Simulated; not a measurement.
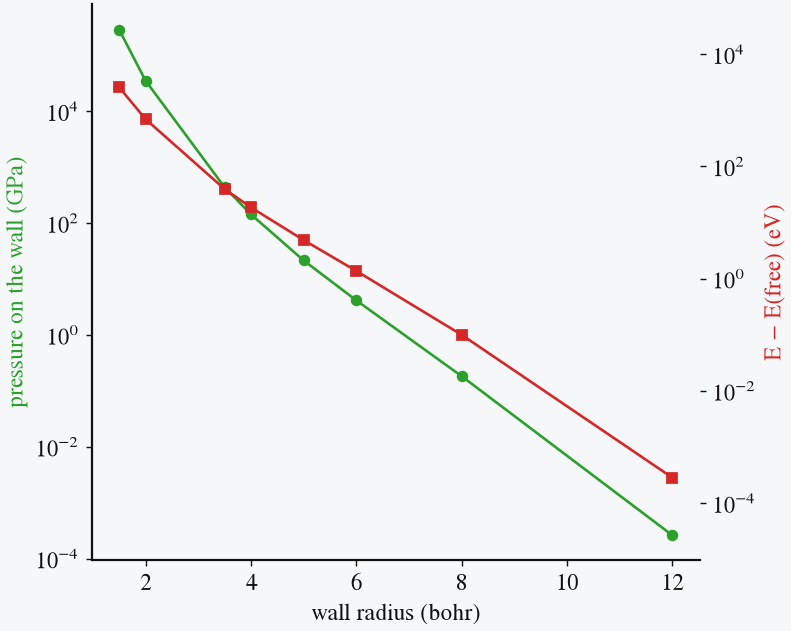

The curium ion Cm⁺; electrons: [Rn] 5f7 7s2 (high spin). It is put inside a hard spherical wall of varying radius. All numbers are computed, not measured: scalar-relativistic Kohn-Sham, PBEsol, spin-polarised, spherical densities, finite nucleus (the in-house radial solver). The plot shows the pressure on the wall (left axis) and the energy above the free species (right axis).

### Read the pressure and the energy cost of confinement.

The pressure grows from 0.00026 GPa at 12 bohr through 21 GPa at 5 bohr to 290000 GPa at 1.5 bohr, and the energy above the free species from 0.000285 eV through 4.88 eV to 2566 eV. The pressure is −dE/dV with V = 4πR³/3.

Cost: 11 timed runs behind this needed 0.24 to 0.33 s of wall time each (median 0.28 s), on one thread (processor not recorded).
